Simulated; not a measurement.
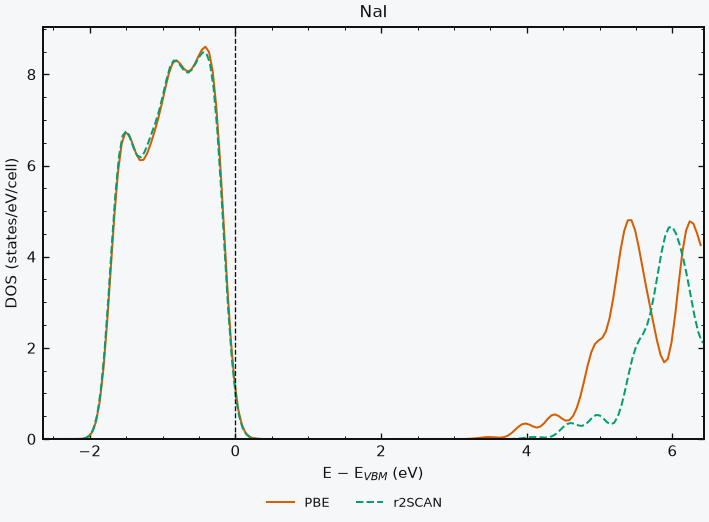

Total densities of states of NaI, space group P6_3/mmc (No. 194), 4 atoms in the cell, h-MgO (five-fold) type, uniaxial (z) strain +3.5%, by two methods on the same cell. The curves are built from the levels of the k mesh with Gaussians 0.3 eV wide, which also blur the band edges. Each is counted from its own valence-band top.

### How do the methods compare?

PBE gives a gap of 3.47 eV and r2SCAN gives a gap of 4.10 eV.

Settings. PBE: DFT, PBE, plane waves, PAW, no spin polarisation, 6×6×4 k mesh, 420 eV cutoff. r2SCAN: DFT, r2SCAN, plane waves, PAW, no spin polarisation, 6×6×4 k mesh, 500 eV cutoff.

Spin-orbit coupling is left out, which matters for I.

Wall time of the runs with 4 atoms in the input: PBE single point, 9.4 s; r2SCAN single point, 17 s. They ran on 4 threads (processor not recorded). This isn't a like-for-like benchmark. The program was a development build.
